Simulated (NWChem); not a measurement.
Polarizability calculation, with input and output: GaHClF

GaHClF, computed with PBE0/pcseg-1, RKS (NWChem 7.3.0).

The geometry comes from this level: PBE0-D4/def2-TZVP.

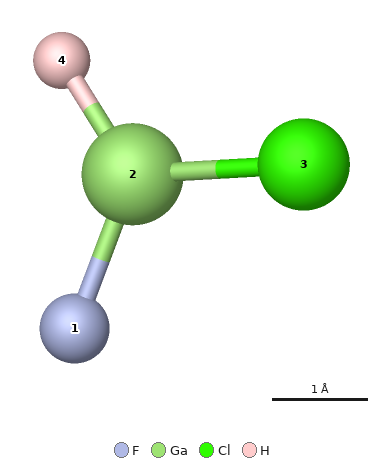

The structure as given in the input (ball-and-stick view, seen at a tilt; atoms are numbered from 1 in the order of the input). Sticks mark near contacts. Bond lengths as drawn: Cl–Ga 2.12 Å, F–Ga 1.74 Å and Ga–H 1.54 Å.

Input file
```
start geom
memory 2200 mb

geometry units angstrom noautosym nocenter noautoz
   load geom.xyz
end

basis spherical bse
   * library pcseg-1
end

dft
   xc pbe0
   grid fine
   convergence energy 1e-08
   maxiter 100
   mulliken
   noprint "final vectors analysis"
end

property
   response 1 0
end

task dft property
```

File geom.xyz
```
4

F     -1.686800     0.040400     0.266300
Ga     0.024200     0.133600    -0.059000
Cl     1.066200    -1.658900     0.391700
H      0.652000     1.424600    -0.619400
```

Launched with:
```bash
nwchem geom.nw > geom.out
```

The program's output
```
Northwest Computational Chemistry Package (NWChem) 7.3.0
             --------------------------------------------------------

           Job information
           ---------------

    nwchem branch   = 7.3.0
    use scalapack   = T
    input           = geom.nw
    prefix          = geom.
    data base       = ./geom.db
    status          = startup
    nproc           =        1

           Memory information
           ------------------

    heap     =     72089594 doubles =      550.0 Mbytes
    stack    =     72089599 doubles =      550.0 Mbytes
    global   =    144179200 doubles =     1100.0 Mbytes (distinct from heap & stack)
    total    =    288358393 doubles =     2200.0 Mbytes
    verify   = yes
    hardfail = no

           Directory information
           ---------------------

  0 permanent = .
  0 scratch   = .

                                NWChem Input Module
                                -------------------

 Scaling coordinates for geometry "geometry" by  1.889725989
 (inverse scale =  0.529177249)

                             Geometry "geometry" -> ""
                             -------------------------

 Output coordinates in angstroms (scale by  1.889725989 to convert to a.u.)

  No.       Tag          Charge          X              Y              Z
 ---- ---------------- ---------- -------------- -------------- --------------
    1 F                    9.0000    -1.68680000     0.04040000     0.26630000
    2 Ga                  31.0000     0.02420000     0.13360000    -0.05900000
    3 Cl                  17.0000     1.06620000    -1.65890000     0.39170000
    4 H                    1.0000     0.65200000     1.42460000    -0.61940000

      Atomic Mass
      -----------

      F                 18.998400
      Ga                68.925700
      Cl                34.968850
      H                  1.007825

 Effective nuclear repulsion energy (a.u.)     256.1526400652

            Nuclear Dipole moment (a.u.)
            ----------------------------
        X                 Y               Z
 ---------------- ---------------- ----------------
     8.2135050368   -42.0870323547    12.4857975517

            XYZ format geometry
            -------------------
     4
 geometry
 F                    -1.68680000     0.04040000     0.26630000
 Ga                    0.02420000     0.13360000    -0.05900000
 Cl                    1.06620000    -1.65890000     0.39170000
 H                     0.65200000     1.42460000    -0.61940000

 ==============================================================================
                                internuclear distances
 ------------------------------------------------------------------------------
       center one      |      center two      | atomic units |  angstroms
 ------------------------------------------------------------------------------
    2 Ga               |   1 F                |     3.29595  |     1.74414
    3 Cl               |   2 Ga               |     4.00958  |     2.12178
    4 H                |   2 Ga               |     2.91218  |     1.54106
 ------------------------------------------------------------------------------
                         number of included internuclear distances:          3
 ==============================================================================

 ==============================================================================
                                 internuclear angles
 ------------------------------------------------------------------------------
        center 1       |       center 2       |       center 3       |  degrees
 ------------------------------------------------------------------------------
    1 F                |   2 Ga               |   3 Cl               |   113.39
    1 F                |   2 Ga               |   4 H                |   120.81
    3 Cl               |   2 Ga               |   4 H                |   125.80
 ------------------------------------------------------------------------------
                            number of included internuclear angles:          3
 ==============================================================================

 Summary of "ao basis" -> "" (spherical)
 ------------------------------------------------------------------------------
       Tag                 Description            Shells   Functions and Types
 ---------------- ------------------------------  ------  ---------------------
 *                          pcseg-1                   on all atoms

                              NWChem Property Module
                              ----------------------

                                 NWChem DFT Module
                                 -----------------

                      Basis "ao basis" -> "ao basis" (spherical)
                      -----
  [basis functions not shown]

 Summary of "ao basis" -> "ao basis" (spherical)
 ------------------------------------------------------------------------------
       Tag                 Description            Shells   Functions and Types
 ---------------- ------------------------------  ------  ---------------------
 F                          pcseg-1                  6       14   3s2p1d
 Ga                         pcseg-1                 11       27   5s4p2d
 Cl                         pcseg-1                  8       18   4s3p1d
 H                          pcseg-1                  3        5   2s1p

 Summary of "ao basis" -> "ao basis" (spherical)
 ------------------------------------------------------------------------------
       Tag                 Description            Shells   Functions and Types
 ---------------- ------------------------------  ------  ---------------------
 F                          pcseg-1                  6       14   3s2p1d
 Ga                         pcseg-1                 11       27   5s4p2d
 Cl                         pcseg-1                  8       18   4s3p1d
 H                          pcseg-1                  3        5   2s1p

  Caching 1-el integrals
  itol2e modified to match energy
  convergence criterion.
  tol_rho modified to match energy
  convergence criterion.

            General Information
            -------------------
          SCF calculation type: DFT
          Wavefunction type:  closed shell.
          No. of atoms     :     4
          No. of electrons :    58
           Alpha electrons :    29
            Beta electrons :    29
          Charge           :     0
          Spin multiplicity:     1
          Use of symmetry is: off; symmetry adaption is: off
          Maximum number of iterations: 100
          AO basis - number of functions:    64
                     number of shells:    28
          Convergence on energy requested:  1.00D-08
          Convergence on density requested:  1.00D-05
          Convergence on gradient requested:  5.00D-04

              XC Information
              --------------
                         PBE0 Method XC Functional
                     Hartree-Fock (Exact) Exchange  0.250
          PerdewBurkeErnzerhof Exchange Functional  0.750
            Perdew 1991 LDA Correlation Functional  1.000 local
           PerdewBurkeErnz. Correlation Functional  1.000 non-local

             Grid Information
             ----------------
          Grid used for XC integration:  fine
          Radial quadrature: Mura-Knowles
          Angular quadrature: Lebedev.
          Tag              B.-S. Rad. Rad. Pts. Rad. Cut. Ang. Pts.
          ---              ---------- --------- --------- ---------
          F                   0.50       70          10.0       590
          Ga                  1.30      140           8.0       974
          Cl                  1.00      123          10.0       770
          H                   0.35       60          10.0       590
          Grid pruning is: on
          Number of quadrature shells:   393
          Spatial weights used:  Erf1

          Convergence Information
          -----------------------
          Convergence aids based upon iterative change in
          total energy or number of iterations.
          Levelshifting, if invoked, occurs when the
          HOMO/LUMO gap drops below (HL_TOL):  1.00D-02
          DIIS, if invoked, will attempt to extrapolate
          using up to (NFOCK): 10 stored Fock matrices.

                    Damping( 0%)  Levelshifting(0.5)       DIIS
                  --------------- ------------------- ---------------
          dE  on:    start            ASAP                start
          dE off:    2 iters        100 iters           100 iters

      Screening Tolerance Information
      -------------------------------
          Density screening/tol_rho:  1.00D-11
          AO Gaussian exp screening on grid/accAOfunc:  18
          CD Gaussian exp screening on grid/accCDfunc:  20
          XC Gaussian exp screening on grid/accXCfunc:  20
          Schwarz screening/accCoul:  1.00D-09

      Superposition of Atomic Density Guess
      -------------------------------------

 Sum of atomic energies:       -2482.25172405

      Non-variational initial energy
      ------------------------------

 Total energy =   -2482.528017
 1-e energy   =   -3969.696929
 2-e energy   =    1231.016273
 HOMO         =      -0.425341
 LUMO         =      -0.002569

   Time after variat. SCF:      1.2

     ---------------------------------------------
      Total Density - Mulliken Population Analysis
     ---------------------------------------------

    Atom       Charge   Shell Charges
 -----------   ------   -------------------------------------------------------
    1 F    9     9.77   2.00  0.97  0.99  3.66  2.16  0.00
    2 Ga  31    29.69   2.00  2.00  2.00  0.69  0.32  6.00  5.98  0.46  0.15 10.02  0.08
    3 Cl  17    17.51   2.00  2.00  1.22  0.72  5.99  3.97  1.59  0.01
    4 H    1     1.02   0.65  0.37  0.00
   Time prior to 1st pass:      1.2

 Grid_pts file          = ./geom.gridpts.0
 Record size in doubles =  12289        No. of grid_pts per rec  =   3070
 Max. records in memory =    139        Max. recs in file   = *********

           Memory utilization after 1st SCF pass:
           Heap Space remaining (MW):       36.82            36816170
          Stack Space remaining (MW):       72.09            72089108

   convergence    iter        energy       DeltaE   RMS-Dens  Diis-err    time
 ---------------- ----- ----------------- --------- --------- ---------  ------
 d= 0,ls=0.0,diis     1  -2484.7446920460 -2.74D+03  2.20D-02  6.68D-01     3.1
 d= 0,ls=0.0,diis     2  -2484.6153118660  1.29D-01  1.21D-02  2.30D+00     5.2
 d= 0,ls=0.0,diis     3  -2484.8256171665 -2.10D-01  2.63D-03  1.77D-02     7.1
 d= 0,ls=0.0,diis     4  -2484.8268886736 -1.27D-03  1.23D-03  6.03D-03     9.1
 d= 0,ls=0.0,diis     5  -2484.8278430903 -9.54D-04  1.30D-04  5.14D-05    11.3
  Resetting Diis
 d= 0,ls=0.0,diis     6  -2484.8278501381 -7.05D-06  2.55D-05  2.56D-06    13.2
 d= 0,ls=0.0,diis     7  -2484.8278505061 -3.68D-07  8.10D-06  9.90D-08    15.1
 d= 0,ls=0.0,diis     8  -2484.8278505135 -7.40D-09  3.59D-06  6.19D-08    17.0

         Total DFT energy =    -2484.827850513489
      One electron energy =    -3969.958129856924
           Coulomb energy =     1342.679921435224
    Exchange-Corr. energy =     -113.702282156987
 Nuclear repulsion energy =      256.152640065198

 Numeric. integr. density =       57.999999889899

     Total iterative time =     15.9s

     ---------------------------------------------
      Total Density - Mulliken Population Analysis
     ---------------------------------------------

    Atom       Charge   Shell Charges
 -----------   ------   -------------------------------------------------------
    1 F    9     9.49   2.00  0.94  1.01  3.40  2.13  0.00
    2 Ga  31    30.18   2.00  2.00  2.00  0.84  0.14  6.00  5.98  0.80  0.21  9.99  0.23
    3 Cl  17    17.29   2.00  1.99  1.24  0.71  5.99  3.84  1.50  0.02
    4 H    1     1.04   0.71  0.33  0.01

     -------------------------------------------
      Total Density - Lowdin Population Analysis
     -------------------------------------------

    Atom       Charge   Shell Charges
 -----------   ------   -------------------------------------------------------
    1 F    9     9.23   1.99  0.92  0.83  3.29  2.17  0.01
    2 Ga  31    30.75   2.00  1.99  1.91  0.64  0.34  5.99  5.82  0.97  0.51  9.89  0.70
    3 Cl  17    16.98   2.00  1.96  1.03  0.73  5.92  3.53  1.80  0.02
    4 H    1     1.05   0.61  0.42  0.02

 center of mass
 --------------
 x =   0.11534105 y =  -0.71071050 z =   0.21452922

 moments of inertia (a.u.)
 ------------------
         313.383328943117         211.198630735103         -16.805938368916
         211.198630735103         355.526384342735          66.638407994705
         -16.805938368916          66.638407994705         627.897396807558

     Multipole analysis of the density
     ---------------------------------

     L   x y z        total         alpha         beta         nuclear
     -   - - -        -----         -----         ----         -------
     0   0 0 0     -0.000000    -29.000000    -29.000000     58.000000

     1   1 0 0      0.520777     -3.846364     -3.846364      8.213505
     1   0 1 0      0.652000     21.369516     21.369516    -42.087032
     1   0 0 1     -0.317774     -6.401786     -6.401786     12.485798

     2   2 0 0    -29.643140    -95.842249    -95.842249    162.041359
     2   1 1 0      1.037969     53.464442     53.464442   -105.890915
     2   1 0 1      0.709951     -4.303219     -4.303219      9.316389
     2   0 2 0    -26.722728   -101.532065   -101.532065    176.341402
     2   0 1 1      1.007866     22.066687     22.066687    -43.125509
     2   0 0 2    -23.786587    -18.567791    -18.567791     13.348994

 *** CALLING NEW AORESP DRIVER FOR CLOSED AND OPEN SHELLS ***
 Entering AOResponse driver routine

          ****************
          *** RESPONSE ***
          ****************

          -----------------------------------------------
          Solving response equations for perturbing field
          -----------------------------------------------

 number of frequencies:     1
 frequency in a.u.:  0.0000000E+00
 Perturbing field: electric
 Using El. Dipole Length Gauge

 Setting up CPKS with frequency omega =      0.00000000 a.u.

 STATIC response

                                NWChem CPHF Module
                                ------------------

  scftype          =     RHF
  nclosed          =       29
  nopen            =        0
  variables        =     1015
  # of vectors     =        3
  tolerance        = 0.10D-03
  level shift      = 0.00D+00
  max iterations   =       50
  max subspace     =       30

 SCF residual:    7.8875154227671358E-005

Iterative solution of linear equations
  No. of variables     1015
  No. of equations        3
  Maximum subspace       30
        Iterations       50
       Convergence  1.0D-04
        Start time     19.0

   iter   nsub   residual    time
   ----  ------  --------  ---------
     1      3    3.44D+00      25.2
     2      6    2.94D+00      31.4
     3      9    4.83D-01      37.5
     4     12    5.07D-02      43.5
     5     15    4.63D-03      49.6
     6     18    9.84D-04      55.6
     7     21    1.62D-04      61.6
     8     24    1.26D-05      67.6

 Electric Dipole Response Matrix (nonzero elements):

              1        2        3
    1   32.7168  -5.3823   0.4824
    2   -5.3823  41.3535  -4.9943
    3    0.4824  -4.9943  26.1657

 ------------------------------------------
 average:        33.41199 + I       0.00000

 DFT Linear Response polarizability / au
 Frequency  =       0.0000000 / au
 Wavelength = -999999.0000000 / nm
              X              Y              Z
 -----------------------------------------------
 X      32.7167925     -5.3823359      0.4823969
 Y      -5.3823242     41.3534770     -4.9943065
 Z       0.4823929     -4.9943045     26.1657024
 -----------------------------------------------
 Eigenvalues =      30.6208165     45.1193164     24.4958390
 Isotropic   =      33.4119906
 Anisotropic =      18.3446132
 -----------------------------------------------

 Magnetic Dipole Response Matrix (nonzero elements):
 Optical rotation tensor Beta

 *** static G'=0. Use GPRIME input with finite omega
 *** or better ORBETA without GPRIME for small or zero freq.

 zero matrix

 ------------------------------------------
 average:         0.00000 + I       0.00000

 Exiting AOResponse driver routine

 Task  times  cpu:       67.7s     wall:       67.7s
 Total times  cpu:       67.7s     wall:       67.7s
```

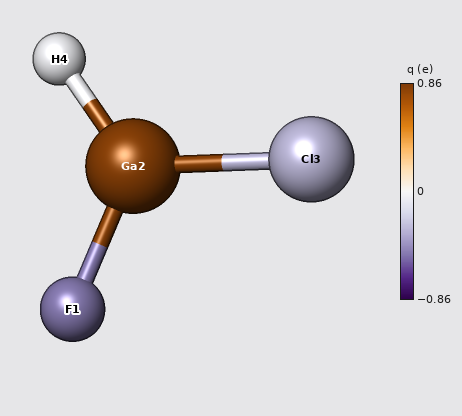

Mulliken charges, as the colour of each atom (ball-and-stick view, seen at a tilt; atoms are numbered from 1 in the order of the input). By element: F −0.49, Ga +0.82, Cl −0.29 and H −0.04 e.

Key numbers

| quantity | value |
| --- | --- |
| outcome | converged |
| total energy | −2484.827851 hartree |
| basis functions | 64 |
| dipole moment | 2.27 D |
| hardware | 1 thread of Intel Xeon @ 2.50GHz (Skylake/Cascade Lake), 16 GiB of memory available, shared host |
| wall time | 68 s |
| peak memory | 0.11 GiB |
